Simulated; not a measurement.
**Run report: C11H13ClHf, single-point calculation**

C11H13ClHf, SMILES [CH3][Hf]12345678([Cl])([CH]9[CH]1[CH]2[CH]3[CH]94)[CH]1[CH]5[CH]6[CH]7[CH]18, set up with RHF, mp2/def2-TZVPP.

The geometry comes from this level: PBE0-D4/def2-TZVP.

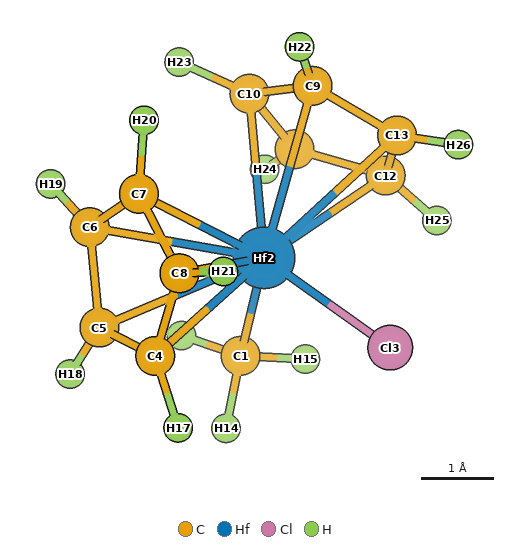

The input geometry (ball-and-stick view, seen at a tilt; atoms are numbered from 1 in the order of the input). Sticks mark near contacts. Bond lengths as drawn: Cl–Hf 2.41 Å, C–C 1.41 to 1.42 Å, C–H 1.08 to 1.10 Å and C–Hf 2.26 to 2.54 Å.

## The input
```yaml
crystal:
  periodic: [false, false, false]
  atoms:
    - {symbol: C, position_ang: [-1.447576, -1.606242, -0.876765]}
    - {symbol: Hf, position_ang: [-0.110737, -0.290644, 0.383400]}
    - {symbol: Cl, position_ang: [-0.393682, -1.455157, 2.474031]}
    - {symbol: C, position_ang: [-2.063238, 1.103964, 1.183177]}
    - {symbol: C, position_ang: [-2.068430, 1.195306, -0.221432]}
    - {symbol: C, position_ang: [-0.897498, 1.873962, -0.619698]}
    - {symbol: C, position_ang: [-0.177042, 2.219398, 0.547438]}
    - {symbol: C, position_ang: [-0.895784, 1.740223, 1.658767]}
    - {symbol: C, position_ang: [2.327308, 0.241685, 0.192957]}
    - {symbol: C, position_ang: [1.826492, 0.205488, -1.132079]}
    - {symbol: C, position_ang: [1.457175, -1.121905, -1.419720]}
    - {symbol: C, position_ang: [1.732012, -1.907926, -0.278994]}
    - {symbol: C, position_ang: [2.282365, -1.069847, 0.707351]}
    - {symbol: H, position_ang: [-2.442790, -1.657666, -0.421778]}
    - {symbol: H, position_ang: [-1.048199, -2.625259, -0.907935]}
    - {symbol: H, position_ang: [-1.580848, -1.277037, -1.912816]}
    - {symbol: H, position_ang: [-2.799842, 0.602276, 1.792063]}
    - {symbol: H, position_ang: [-2.824847, 0.799978, -0.880484]}
    - {symbol: H, position_ang: [-0.614793, 2.105818, -1.635714]}
    - {symbol: H, position_ang: [0.756670, 2.759893, 0.580256]}
    - {symbol: H, position_ang: [-0.594136, 1.814427, 2.692942]}
    - {symbol: H, position_ang: [2.707881, 1.110978, 0.707966]}
    - {symbol: H, position_ang: [1.750806, 1.046551, -1.804559]}
    - {symbol: H, position_ang: [1.025694, -1.476159, -2.343098]}
    - {symbol: H, position_ang: [1.525412, -2.961976, -0.169051]}
    - {symbol: H, position_ang: [2.567619, -1.370129, 1.703773]}
basis:
  gaussian: {orbitals: def2-TZVPP, nuclear_model: gaussian}
hamiltonian: {xc: {name: HF}}
correlation: {method: mp2}
accuracy: high
kpoints: {mp_grid: {grid: [2, 2, 2]}}
```

Machine: 11 CPU threads, shared host.

Command:
```bash
dft run in.yaml --threads 11 --pin off --events-out ev --progress --plain --max-ram 110592MiB --backend cuda --devices 0, --max-vram 75GiB
```

## The program's output
```
Error: invalid value for `basis.gaussian`: such a run doesn't read kpoints; remove what it names
```

## Outcome

```tsv
quantity	value
outcome	refused by the program
```

This input holds a deliberate fault: key. The program refused the input: “invalid value for `basis.gaussian`: such a run doesn't read kpoints; remove what it names”

The run behind this (26 atoms in its input) lasted 0.05 s of wall time on one NVIDIA H100 GPU, with 11 threads of AMD EPYC 7R13. The machine was shared, so the time is rough. The program was a development build.
